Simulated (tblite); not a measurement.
Run report: CH₅Cl₂NSi₃, geometry relaxation (part 1 of 2)

The run: geometry relaxation of CH₅Cl₂NSi₃, SMILES N#C[SiH2][SiH2][SiH](Cl)Cl. Method and program: GFN2-xTB geometry optimisation, gas phase (tblite 0.8.0).

It belongs to a series of runs on one base structure; here: C replaced by Si.

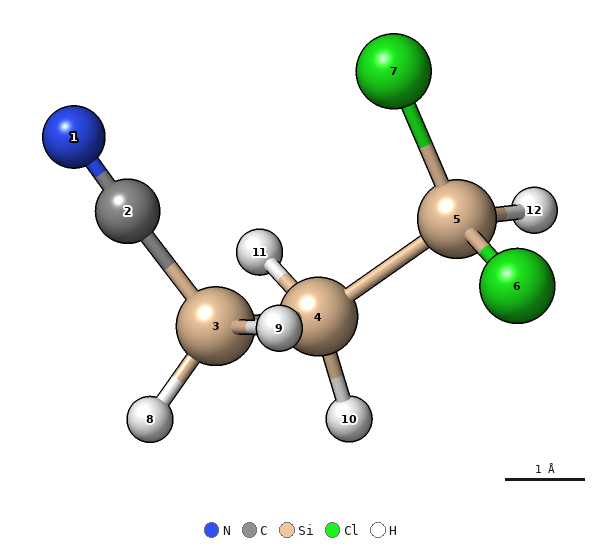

The structure as given in the input (ball-and-stick view, seen at a tilt; atoms are numbered from 1 in the order of the input). Bond lengths as drawn: Cl–Si 2.07 to 2.11 Å, C–N 1.17 Å, C–Si 1.84 Å, H–Si 1.45 to 1.48 Å and Si–Si 2.23 to 2.25 Å.

The input
```
{"job": {"kind": "relax", "xc": "GFN2-xTB", "basis": "xTB"}, "charge": 0, "multiplicity": 1}
N     -2.395500     2.357900     0.971600
C     -2.041600     1.266900     0.761700
Si    -1.435700    -0.441300     0.439200
Si     0.116500    -0.451800    -1.159800
Si     2.044600    -0.024100    -0.085300
Cl     2.213000    -1.375500     1.474400
Cl     1.796100     1.889100     0.758900
H     -2.581700    -1.245100     0.069200
H     -0.888400    -0.958300     1.700700
H      0.161300    -1.690800    -1.925700
H     -0.164600     0.732300    -2.001200
H      3.177100    -0.060000    -1.029800
```

The first line tells a small driver script what to run in tblite; the rest is the geometry in Å.

Run as:
```bash
OMP_NUM_THREADS=1 python <driver script> task.json out
```

What the program printed
```
step      E/eV     max force
  0    -596.06397    2.841
  1    -595.95928    8.495
  2    -596.19916    0.645
  3    -596.23288    0.508
  4    -596.29697    0.693
  5    -596.32191    0.681
  6    -596.39552    0.534
  7    -596.42183    0.542
  8    -596.44750    0.358
  9    -596.45803    0.291
 10    -596.46272    0.209
 11    -596.46608    0.243
 12    -596.46963    0.242
 13    -596.47330    0.234
 14    -596.47725    0.212
 15    -596.47982    0.149
 16    -596.48104    0.083
 17    -596.48169    0.085
 18    -596.48246    0.117
 19    -596.48371    0.175
 20    -596.48517    0.176
 21    -596.48640    0.112
 22    -596.48736    0.082
 23    -596.48839    0.123
 24    -596.48967    0.137
 25    -596.49092    0.119
 26    -596.49174    0.070
 27    -596.49228    0.069
 28    -596.49300    0.117
 29    -596.49425    0.167
 30    -596.49578    0.164
 31    -596.49686    0.078
 32    -596.49743    0.068
 33    -596.49791    0.079
 34    -596.49869    0.141
 35    -596.49995    0.182
 36    -596.50128    0.151
 37    -596.50201    0.065
 38    -596.50225    0.049
 39    -596.50242    0.044
 40    -596.50274    0.073
 41    -596.50316    0.086
 42    -596.50351    0.064
 43    -596.50368    0.030
 44    -596.50377    0.035
 45    -596.50390    0.048
 46    -596.50412    0.056
 47    -596.50443    0.052
 48    -596.50468    0.034
 49    -596.50479    0.016
 50    -596.50482    0.014
 51    -596.50483    0.014
 52    -596.50487    0.020
 53    -596.50493    0.032
 54    -596.50503    0.038
 55    -596.50513    0.028
 56    -596.50518    0.013
 57    -596.50519    0.007
```

Trajectory as extended XYZ (Å, eV, eV/Å), 39 of the 58 frames kept, from step=0 to step=57
```
12
Properties=species:S:1:pos:R:3:forces:R:3 step=0 energy=-596.06397
N    -2.3955    2.3579    0.9716    0.7140  -2.2000  -0.4570
C    -2.0416    1.2669    0.7617   -0.9190   2.6160   0.6210
Si   -1.4357   -0.4413    0.4392   -0.6770  -0.7240   0.8910
Si    0.1165   -0.4518   -1.1598    0.1130   0.4310  -1.1480
Si    2.0446   -0.0241   -0.0853    0.7760   0.4860   0.6210
Cl    2.2130   -1.3755    1.4744    0.2230   0.4660  -0.4720
Cl    1.7961    1.8891    0.7589    0.3140  -0.8600  -0.3250
H    -2.5817   -1.2451    0.0692   -0.4770  -0.0890   0.0660
H    -0.8884   -0.9583    1.7007   -0.1800   0.1350   0.0780
H     0.1613   -1.6908   -1.9257   -0.0460  -0.0380  -0.2080
H    -0.1646    0.7323   -2.0012    0.0660  -0.3070  -0.2210
H     3.1771   -0.0600   -1.0298    0.0950   0.0840   0.5560
12
Properties=species:S:1:pos:R:3:forces:R:3 step=2 energy=-596.19916
N    -2.3936    2.3521    0.9696   -0.0090   0.0680  -0.0330
C    -2.0473    1.2792    0.7672   -0.0850  -0.0170   0.1460
Si   -1.4515   -0.4547    0.4588   -0.2430  -0.1870   0.1300
Si    0.1190   -0.4419   -1.1842    0.0490   0.1840  -0.1040
Si    2.0616   -0.0130   -0.0716    0.1770   0.2430   0.1530
Cl    2.2185   -1.3646    1.4634    0.2430   0.3180  -0.2930
Cl    1.8037    1.8690    0.7514    0.2980  -0.5450  -0.1750
H    -2.5937   -1.2475    0.0708   -0.5320  -0.1340   0.0720
H    -0.8925   -0.9554    1.7034   -0.0950   0.0310   0.3010
H     0.1603   -1.6918   -1.9309   -0.0360  -0.0340  -0.2270
H    -0.1632    0.7258   -2.0073   -0.0110  -0.0120  -0.4290
H     3.1799   -0.0579   -1.0165    0.2430   0.0840   0.4590
12
Properties=species:S:1:pos:R:3:forces:R:3 step=3 energy=-596.23288
N    -2.3942    2.3545    0.9692    0.0760  -0.1830  -0.0790
C    -2.0487    1.2784    0.7698   -0.1600   0.1910   0.1840
Si   -1.4577   -0.4596    0.4639   -0.1640  -0.1490  -0.0270
Si    0.1201   -0.4376   -1.1897    0.0340   0.0800   0.0760
Si    2.0670   -0.0075   -0.0671    0.0280   0.1180  -0.0320
Cl    2.2231   -1.3580    1.4572    0.2480   0.2340  -0.2010
Cl    1.8095    1.8575    0.7475    0.2760  -0.3470  -0.0880
H    -2.6037   -1.2499    0.0722   -0.4760  -0.1040   0.0930
H    -0.8946   -0.9544    1.7084   -0.0960   0.0200   0.3010
H     0.1596   -1.6924   -1.9352   -0.0330   0.0250  -0.1890
H    -0.1632    0.7245   -2.0149   -0.0240   0.0340  -0.4470
H     3.1841   -0.0563   -1.0074    0.2900   0.0810   0.4090
12
Properties=species:S:1:pos:R:3:forces:R:3 step=4 energy=-596.29697
N    -2.3947    2.3596    0.9667    0.1660  -0.4550  -0.1090
C    -2.0555    1.2767    0.7810   -0.2010   0.2800   0.1680
Si   -1.4781   -0.4758    0.4744   -0.0440  -0.0460  -0.2200
Si    0.1237   -0.4257   -1.1995   -0.0710  -0.0960   0.2600
Si    2.0796    0.0079   -0.0596   -0.2450  -0.3400  -0.5520
Cl    2.2424   -1.3355    1.4368    0.2480  -0.0570   0.0950
Cl    1.8322    1.8212    0.7366    0.1740   0.4060   0.2300
H    -2.6425   -1.2586    0.0789   -0.2510   0.0140   0.1640
H    -0.9031   -0.9515    1.7300   -0.1580   0.0330   0.1540
H     0.1568   -1.6921   -1.9511   -0.0210   0.2050  -0.0580
H    -0.1639    0.7228   -2.0476   -0.0170  -0.0050  -0.3510
H     3.2042   -0.0497   -0.9726    0.4190   0.0610   0.2210
12
Properties=species:S:1:pos:R:3:forces:R:3 step=6 energy=-596.39552
N    -2.3899    2.3548    0.9590   -0.0170   0.0810   0.0380
C    -2.0733    1.2652    0.8058    0.0410  -0.4310  -0.0980
Si   -1.5141   -0.5026    0.4749   -0.0640   0.0280   0.0980
Si    0.1167   -0.4131   -1.1974   -0.4750   0.0330  -0.2410
Si    2.0780   -0.0010   -0.0983    0.0430  -0.0620  -0.1750
Cl    2.2950   -1.3093    1.4164    0.1400  -0.2210   0.1680
Cl    1.8824    1.8084    0.7428    0.0800   0.3810   0.1500
H    -2.7223   -1.2686    0.1057    0.1030   0.1650   0.2090
H    -0.9338   -0.9425    1.7718   -0.2920   0.0770  -0.2680
H     0.1508   -1.6713   -1.9797   -0.0040   0.2460   0.0630
H    -0.1650    0.7137   -2.1254    0.0630  -0.3200   0.0810
H     3.2767   -0.0344   -0.9017    0.3820   0.0230  -0.0250
12
Properties=species:S:1:pos:R:3:forces:R:3 step=8 energy=-596.44750
N    -2.3835    2.3437    0.9536   -0.0160   0.0050   0.0590
C    -2.0880    1.2449    0.8195    0.0080  -0.2030  -0.1550
Si   -1.5429   -0.5196    0.4795   -0.0410   0.0500   0.0950
Si    0.0847   -0.4027   -1.2067   -0.2610   0.0810  -0.0730
Si    2.0814   -0.0091   -0.1349    0.2510   0.1970   0.1620
Cl    2.3401   -1.3033    1.4106    0.0140  -0.1190  -0.0200
Cl    1.9227    1.8193    0.7544    0.0370   0.0050  -0.0730
H    -2.7726   -1.2660    0.1373    0.1530   0.1370   0.1600
H    -0.9725   -0.9325    1.7860   -0.2150  -0.0030  -0.2630
H     0.1461   -1.6433   -1.9969   -0.0190   0.0420   0.0100
H    -0.1629    0.6900   -2.1765    0.0070  -0.2000   0.1220
H     3.3484   -0.0220   -0.8519    0.0820   0.0110  -0.0250
12
Properties=species:S:1:pos:R:3:forces:R:3 step=9 energy=-596.45803
N    -2.3817    2.3389    0.9536   -0.0110  -0.0390   0.0510
C    -2.0910    1.2386    0.8182   -0.0290  -0.0330  -0.1260
Si   -1.5480   -0.5207    0.4819   -0.0050   0.0390  -0.0220
Si    0.0716   -0.3999   -1.2098   -0.0410   0.0330   0.1160
Si    2.0870   -0.0073   -0.1391    0.1630   0.1740   0.1670
Cl    2.3479   -1.3068    1.4108   -0.0080  -0.0630  -0.0820
Cl    1.9298    1.8245    0.7560    0.0370  -0.0580  -0.1020
H    -2.7759   -1.2615    0.1468    0.0690   0.0770   0.1220
H    -0.9846   -0.9307    1.7809   -0.1350  -0.0520  -0.1280
H     0.1450   -1.6365   -1.9987   -0.0270  -0.0220  -0.0150
H    -0.1622    0.6806   -2.1812   -0.0350  -0.0680   0.0290
H     3.3632   -0.0198   -0.8454    0.0230   0.0120  -0.0110
12
Properties=species:S:1:pos:R:3:forces:R:3 step=10 energy=-596.46272
N    -2.3813    2.3361    0.9548   -0.0130  -0.0410   0.0440
C    -2.0923    1.2359    0.8146   -0.0470   0.0550  -0.0950
Si   -1.5490   -0.5196    0.4821    0.0180   0.0290  -0.0980
Si    0.0657   -0.3987   -1.2087    0.1050  -0.0180   0.1800
Si    2.0921   -0.0032   -0.1369    0.0710   0.1050   0.1060
Cl    2.3495   -1.3104    1.4100   -0.0080  -0.0400  -0.0950
Cl    1.9320    1.8264    0.7547    0.0410  -0.0310  -0.0800
H    -2.7736   -1.2579    0.1524   -0.0110   0.0270   0.0910
H    -0.9913   -0.9313    1.7751   -0.0800  -0.0790  -0.0220
H     0.1442   -1.6346   -1.9988   -0.0310  -0.0230  -0.0060
H    -0.1626    0.6758   -2.1804   -0.0550   0.0020  -0.0230
H     3.3679   -0.0191   -0.8450    0.0100   0.0140  -0.0010
12
Properties=species:S:1:pos:R:3:forces:R:3 step=12 energy=-596.46963
N    -2.3824    2.3324    0.9593   -0.0360   0.0230   0.0330
C    -2.0967    1.2338    0.8043   -0.0370   0.0810  -0.0480
Si   -1.5501   -0.5172    0.4769    0.0220  -0.0020  -0.0860
Si    0.0657   -0.3980   -1.1984    0.2370  -0.0330   0.0360
Si    2.1027    0.0073   -0.1291   -0.0190  -0.0590  -0.0560
Cl    2.3523   -1.3172    1.4028    0.0020  -0.0390  -0.0590
Cl    1.9385    1.8279    0.7488    0.0410   0.1070   0.0070
H    -2.7740   -1.2523    0.1654   -0.1060  -0.0320   0.0330
H    -1.0055   -0.9369    1.7678   -0.0280  -0.0800   0.0620
H     0.1410   -1.6323   -1.9990   -0.0250   0.0230   0.0540
H    -0.1664    0.6688   -2.1815   -0.0460  -0.0070   0.0180
H     3.3760   -0.0169   -0.8433   -0.0060   0.0190   0.0070
12
Properties=species:S:1:pos:R:3:forces:R:3 step=14 energy=-596.47725
N    -2.3869    2.3306    0.9674   -0.0590   0.0850   0.0170
C    -2.1053    1.2352    0.7885    0.0150   0.0000  -0.0060
Si   -1.5521   -0.5158    0.4653   -0.0260  -0.0350   0.0410
Si    0.0826   -0.3979   -1.1847    0.1230   0.0210  -0.1720
Si    2.1158    0.0159   -0.1251    0.0000  -0.0910  -0.0880
Cl    2.3585   -1.3274    1.3881    0.0080  -0.0380  -0.0130
Cl    1.9526    1.8371    0.7421    0.0390   0.1350   0.0460
H    -2.7864   -1.2479    0.1856   -0.0880  -0.0270  -0.0240
H    -1.0274   -0.9494    1.7643   -0.0230  -0.0270   0.0170
H     0.1351   -1.6271   -1.9964    0.0100   0.0080   0.0850
H    -0.1744    0.6579   -2.1841   -0.0020  -0.0520   0.1110
H     3.3893   -0.0119   -0.8371    0.0020   0.0220  -0.0140
12
Properties=species:S:1:pos:R:3:forces:R:3 step=15 energy=-596.47982
N    -2.3897    2.3310    0.9708   -0.0540   0.0620   0.0020
C    -2.1087    1.2368    0.7825    0.0300  -0.0200   0.0120
Si   -1.5536   -0.5162    0.4614   -0.0400  -0.0260   0.0590
Si    0.0925   -0.3975   -1.1828    0.0130   0.0270  -0.1460
Si    2.1207    0.0171   -0.1257    0.0230  -0.0330  -0.0380
Cl    2.3612   -1.3322    1.3819    0.0070  -0.0290  -0.0060
Cl    1.9591    1.8438    0.7405    0.0410   0.0720   0.0260
H    -2.7937   -1.2470    0.1930   -0.0510  -0.0080  -0.0400
H    -1.0365   -0.9550    1.7638   -0.0230  -0.0050  -0.0080
H     0.1330   -1.6249   -1.9935    0.0270  -0.0330   0.0660
H    -0.1777    0.6528   -2.1831    0.0090  -0.0290   0.1010
H     3.3946   -0.0093   -0.8347    0.0180   0.0220  -0.0290
12
Properties=species:S:1:pos:R:3:forces:R:3 step=16 energy=-596.48104
N    -2.3917    2.3317    0.9720   -0.0430   0.0260  -0.0090
C    -2.1097    1.2380    0.7805    0.0290  -0.0160   0.0210
Si   -1.5549   -0.5169    0.4606   -0.0360  -0.0080   0.0350
Si    0.0971   -0.3970   -1.1845   -0.0450   0.0090  -0.0540
Si    2.1229    0.0168   -0.1269    0.0290   0.0150   0.0000
Cl    2.3624   -1.3347    1.3792    0.0050  -0.0200  -0.0100
Cl    1.9626    1.8479    0.7404    0.0420   0.0160   0.0030
H    -2.7978   -1.2468    0.1951   -0.0270   0.0060  -0.0420
H    -1.0405   -0.9574    1.7637   -0.0210   0.0000  -0.0110
H     0.1326   -1.6247   -1.9910    0.0340  -0.0630   0.0420
H    -0.1790    0.6504   -2.1808    0.0050   0.0140   0.0580
H     3.3971   -0.0078   -0.8343    0.0270   0.0210  -0.0340
12
Properties=species:S:1:pos:R:3:forces:R:3 step=18 energy=-596.48246
N    -2.3957    2.3327    0.9721   -0.0190  -0.0380  -0.0210
C    -2.1091    1.2396    0.7809    0.0060   0.0180   0.0300
Si   -1.5580   -0.5180    0.4618   -0.0160   0.0150  -0.0250
Si    0.0984   -0.3968   -1.1883   -0.0510  -0.0400   0.0970
Si    2.1260    0.0173   -0.1282    0.0090   0.0400   0.0080
Cl    2.3636   -1.3376    1.3764    0.0040  -0.0030  -0.0220
Cl    1.9681    1.8520    0.7406    0.0430  -0.0330  -0.0150
H    -2.8030   -1.2465    0.1937   -0.0040   0.0220  -0.0360
H    -1.0445   -0.9595    1.7636   -0.0160  -0.0050   0.0030
H     0.1347   -1.6288   -1.9863    0.0340  -0.0660   0.0220
H    -0.1798    0.6503   -2.1760   -0.0100   0.0700  -0.0160
H     3.4005   -0.0053   -0.8362    0.0190   0.0200  -0.0250
12
Properties=species:S:1:pos:R:3:forces:R:3 step=20 energy=-596.48517
N    -2.4074    2.3329    0.9713    0.0150  -0.0800  -0.0260
C    -2.1075    1.2425    0.7824   -0.0400   0.0360   0.0290
Si   -1.5666   -0.5187    0.4614    0.0150   0.0190  -0.0580
Si    0.0981   -0.3996   -1.1871   -0.0050  -0.0590   0.1660
Si    2.1352    0.0228   -0.1300   -0.0320   0.0110  -0.0350
Cl    2.3673   -1.3456    1.3664    0.0090   0.0310  -0.0380
Cl    1.9858    1.8590    0.7389    0.0400  -0.0580  -0.0150
H    -2.8156   -1.2427    0.1891    0.0220   0.0450  -0.0290
H    -1.0575   -0.9655    1.7625   -0.0140  -0.0070   0.0110
H     0.1420   -1.6431   -1.9728    0.0250   0.0050   0.0310
H    -0.1832    0.6546   -2.1660   -0.0100   0.0430  -0.0400
H     3.4107    0.0028   -0.8422   -0.0250   0.0130   0.0040
12
Properties=species:S:1:pos:R:3:forces:R:3 step=21 energy=-596.48640
N    -2.4135    2.3321    0.9709    0.0170  -0.0520  -0.0190
C    -2.1076    1.2435    0.7830   -0.0490   0.0090   0.0190
Si   -1.5709   -0.5185    0.4598    0.0220   0.0080  -0.0320
Si    0.0979   -0.4021   -1.1826    0.0160  -0.0250   0.1080
Si    2.1399    0.0263   -0.1315   -0.0410  -0.0140  -0.0510
Cl    2.3696   -1.3495    1.3600    0.0130   0.0430  -0.0400
Cl    1.9963    1.8617    0.7375    0.0360  -0.0530  -0.0070
H    -2.8218   -1.2394    0.1868    0.0250   0.0490  -0.0320
H    -1.0656   -0.9692    1.7617   -0.0170  -0.0030   0.0040
H     0.1461   -1.6500   -1.9650    0.0200   0.0440   0.0430
H    -0.1853    0.6569   -2.1615    0.0020  -0.0150  -0.0050
H     3.4160    0.0074   -0.8451   -0.0440   0.0090   0.0130
12
Properties=species:S:1:pos:R:3:forces:R:3 step=22 energy=-596.48736
N    -2.4177    2.3311    0.9703    0.0090  -0.0080  -0.0090
C    -2.1084    1.2437    0.7835   -0.0440  -0.0270   0.0080
Si   -1.5735   -0.5182    0.4580    0.0190  -0.0030   0.0060
Si    0.0979   -0.4043   -1.1773    0.0250   0.0160   0.0280
Si    2.1426    0.0287   -0.1335   -0.0380  -0.0290  -0.0510
Cl    2.3716   -1.3515    1.3546    0.0160   0.0450  -0.0360
Cl    2.0047    1.8627    0.7363    0.0310  -0.0410   0.0020
H    -2.8257   -1.2360    0.1848    0.0200   0.0450  -0.0380
H    -1.0719   -0.9718    1.7610   -0.0190   0.0000  -0.0020
H     0.1494   -1.6540   -1.9586    0.0160   0.0630   0.0500
H    -0.1868    0.6580   -2.1583    0.0140  -0.0670   0.0330
H     3.4190    0.0109   -0.8468   -0.0490   0.0050   0.0090
12
Properties=species:S:1:pos:R:3:forces:R:3 step=24 energy=-596.48967
N    -2.4263    2.3285    0.9682   -0.0090   0.0590   0.0110
C    -2.1131    1.2421    0.7857   -0.0290  -0.0620  -0.0150
Si   -1.5777   -0.5175    0.4552    0.0000  -0.0150   0.0760
Si    0.0991   -0.4075   -1.1641    0.0130   0.0780  -0.1040
Si    2.1453    0.0316   -0.1413   -0.0010  -0.0230  -0.0060
Cl    2.3769   -1.3523    1.3407    0.0220   0.0190  -0.0070
Cl    2.0245    1.8614    0.7341    0.0130  -0.0030   0.0170
H    -2.8326   -1.2255    0.1764   -0.0010   0.0220  -0.0500
H    -1.0861   -0.9774    1.7598   -0.0170  -0.0020   0.0030
H     0.1581   -1.6588   -1.9412    0.0090   0.0540   0.0380
H    -0.1886    0.6561   -2.1490    0.0250  -0.1170   0.0660
H     3.4217    0.0186   -0.8507   -0.0260  -0.0080  -0.0280
12
Properties=species:S:1:pos:R:3:forces:R:3 step=26 energy=-596.49174
N    -2.4351    2.3271    0.9657    0.0000   0.0220   0.0120
C    -2.1202    1.2399    0.7888   -0.0320  -0.0020  -0.0160
Si   -1.5821   -0.5178    0.4567   -0.0100  -0.0020   0.0480
Si    0.1008   -0.4074   -1.1555   -0.0110   0.0360  -0.0310
Si    2.1474    0.0330   -0.1498    0.0350   0.0130   0.0390
Cl    2.3834   -1.3517    1.3266    0.0270  -0.0180   0.0260
Cl    2.0455    1.8594    0.7333   -0.0040   0.0200   0.0240
H    -2.8395   -1.2137    0.1627   -0.0050   0.0010  -0.0490
H    -1.1004   -0.9831    1.7601   -0.0060  -0.0200   0.0390
H     0.1683   -1.6618   -1.9206    0.0010   0.0090  -0.0030
H    -0.1892    0.6493   -2.1363   -0.0010  -0.0380  -0.0240
H     3.4223    0.0260   -0.8576    0.0060  -0.0210  -0.0660
12
Properties=species:S:1:pos:R:3:forces:R:3 step=27 energy=-596.49228
N    -2.4371    2.3273    0.9654    0.0050  -0.0020   0.0070
C    -2.1227    1.2396    0.7892   -0.0330   0.0220  -0.0090
Si   -1.5834   -0.5180    0.4584   -0.0080   0.0050   0.0180
Si    0.1010   -0.4064   -1.1548   -0.0070   0.0000   0.0340
Si    2.1487    0.0336   -0.1509    0.0330   0.0180   0.0360
Cl    2.3855   -1.3520    1.3240    0.0290  -0.0210   0.0290
Cl    2.0502    1.8595    0.7337   -0.0050   0.0200   0.0240
H    -2.8413   -1.2110    0.1581    0.0000  -0.0010  -0.0430
H    -1.1037   -0.9849    1.7612   -0.0040  -0.0230   0.0480
H     0.1708   -1.6623   -1.9158   -0.0020  -0.0010  -0.0130
H    -0.1893    0.6468   -2.1336   -0.0130   0.0060  -0.0680
H     3.4224    0.0271   -0.8610    0.0050  -0.0230  -0.0640
12
Properties=species:S:1:pos:R:3:forces:R:3 step=28 energy=-596.49300
N    -2.4395    2.3277    0.9653    0.0080  -0.0240   0.0020
C    -2.1263    1.2395    0.7893   -0.0300   0.0410   0.0020
Si   -1.5850   -0.5181    0.4609   -0.0050   0.0090  -0.0130
Si    0.1013   -0.4051   -1.1533    0.0020  -0.0350   0.0980
Si    2.1511    0.0346   -0.1512    0.0250   0.0180   0.0240
Cl    2.3886   -1.3529    1.3216    0.0310  -0.0190   0.0290
Cl    2.0556    1.8602    0.7348   -0.0040   0.0170   0.0230
H    -2.8432   -1.2078    0.1518    0.0100  -0.0020  -0.0350
H    -1.1078   -0.9876    1.7634   -0.0080  -0.0220   0.0490
H     0.1735   -1.6627   -1.9103   -0.0040  -0.0070  -0.0190
H    -0.1897    0.6436   -2.1318   -0.0240   0.0460  -0.1050
H     3.4225    0.0280   -0.8664   -0.0020  -0.0230  -0.0550
```

Time and hardware: the GFN2-xTB geometry optimisation behind this (12 atoms in its input) needed 2.3 s of wall time on one thread of Intel Xeon at 2.5 GHz, with a peak memory of 0.18 GiB. The host was shared, so the time is rough.
